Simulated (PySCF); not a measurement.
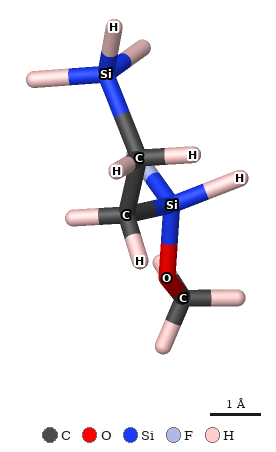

C3H11FOSi2, before the relaxation. The picture is a stick view, seen from a free direction.

The start comes from GFN2-xTB. Its atoms were then displaced at random by about 0.01 Å.

Method: PBE0-D3(BJ)/def2-SVP geometry optimisation, gas phase (PySCF 2.14.0, density-fitted response routines).

```xyz
18

C     3.4785   -0.2359    0.0937
O     2.1479   -0.6174   -0.2272
Si    0.7315    0.0024    0.2736
F     0.8360    1.6093    0.0417
C    -0.5417   -0.8180   -0.8349
C    -1.9808   -0.6668   -0.3250
Si   -2.6389    1.1059   -0.3277
H     3.5779    0.8774   -0.0070
H     4.1356   -0.6973   -0.5872
H     3.7070   -0.5066    1.1207
H     0.5407   -0.0890    1.7310
H    -0.4660   -0.3888   -1.8235
H    -0.3252   -1.8620   -0.9326
H    -2.6436   -1.2888   -0.9396
H    -2.0498   -1.0943    0.6867
H    -4.0753    1.0613    0.0196
H    -2.5019    1.6873   -1.6718
H    -1.9594    1.9334    0.6647
```

Where does the relaxation end?

Over 13 geometry steps the energy falls by 0.217 eV. H11 moves most after the best rigid fit: 0.28 Å. Largest moves by element: H 0.28 Å, O 0.22 Å, F 0.21 Å, Si 0.10 Å, C 0.07 Å. Near-neighbour distances that change, for instance: C1–H9 1.053 → 1.100 Å, C5–H13 1.071 → 1.104 Å, Si7–H18 1.460 → 1.493 Å, C5–H12 1.080 → 1.105 Å. Among the angles between lasting bonds that change: F4–Si3–C5 113.0° → 108.5°, C1–O2–Si3 130.1° → 126.0°, H9–C1–H10 111.8° → 108.0°. Among other motions, groups turn about C1–O2 by about 25°.

Step by step:

```
step  E − E(0), eV
   0        0.0000
   1       -0.1753
   2       -0.2025
   3       -0.2059
   4       -0.2076
   5       -0.2093
   6       -0.2105
   7       -0.2116
   8       -0.2125
   9       -0.2135
  10       -0.2149
  11       -0.2159
  12       -0.2163
  13       -0.2165
```

Final geometry:

```xyz
18

C     3.4855   -0.1679    0.0762
O     2.2223   -0.5323   -0.4125
Si    0.7705   -0.0514    0.1998
F     0.6301    1.5651    0.0271
C    -0.5632   -0.8693   -0.8013
C    -2.0013   -0.6470   -0.3158
Si   -2.6524    1.1338   -0.2947
H     3.7194    0.8854   -0.1545
H     4.2463   -0.8024   -0.4020
H     3.5629   -0.3064    1.1702
H     0.7090   -0.3037    1.6675
H    -0.4370   -0.5016   -1.8353
H    -0.3253   -1.9470   -0.8379
H    -2.7002   -1.2151   -0.9542
H    -2.1381   -1.0581    0.7003
H    -4.1350    1.0856   -0.0983
H    -2.3621    1.8101   -1.5959
H    -2.0589    1.9343    0.8165
```

After the run, drawn alike:

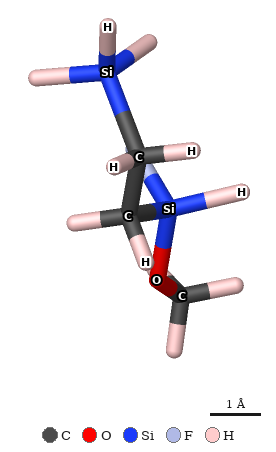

Run time: the PBE0-D3(BJ)/def2-SVP geometry optimisation behind this (18 atoms in its input) needed 4.8 min of wall time on one thread of Arm Neoverse N1, with a peak memory of 0.64 GiB. The host was shared with other jobs, which can slow a run.
